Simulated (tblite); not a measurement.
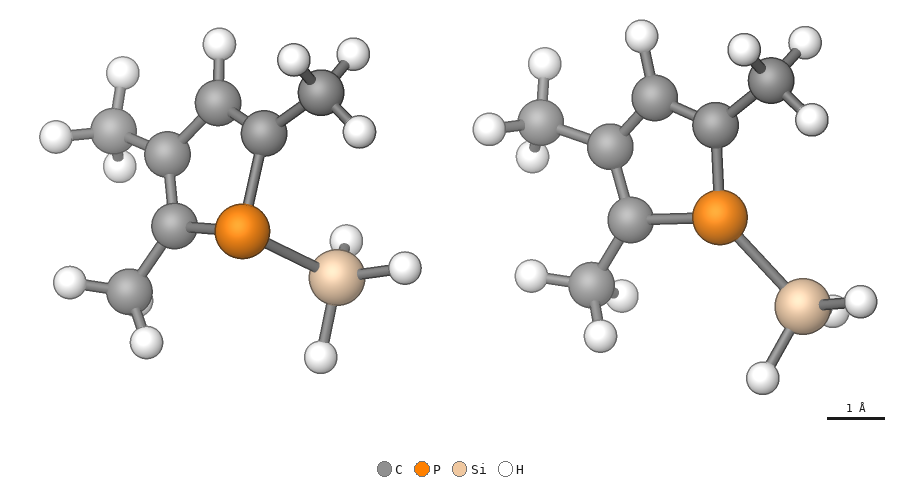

Two geometries of C$_{7}$H$_{13}$PSi, drawn at one scale. One is the start of a relaxation, the other its converged end. Style: ball-and-stick. Shown at a tilt.

All numbers below come from tblite 0.8.0, GFN2-xTB geometry optimisation, gas phase. 

Q: Which of the two is the end point?

A: The left one is the relaxed one. The energy falls by 131.5 kJ/mol in 118 geometry steps. The atom that moves furthest after the best rigid fit is an H atom (1.44 Å). By element the largest moves are H 1.44 Å, P 0.83 Å, Si 0.68 Å, C 0.58 Å. Near-neighbour distances that change, for instance: C–P 1.655 → 1.804 Å, C–P 1.903 → 1.802 Å, C–C 1.352 → 1.433 Å, P–Si 2.187 → 2.240 Å. Bond angles that change, for instance: C–P–Si 140.0° → 97.2°, Si–P–C 118.8° → 97.1°, C–C–P 103.2° → 111.1°. Among other motions, torsion angles change about C–C by about 35°, C–C by about 20°. Cost: 2 s on 1 thread of Arm Neoverse N1, on a shared host.
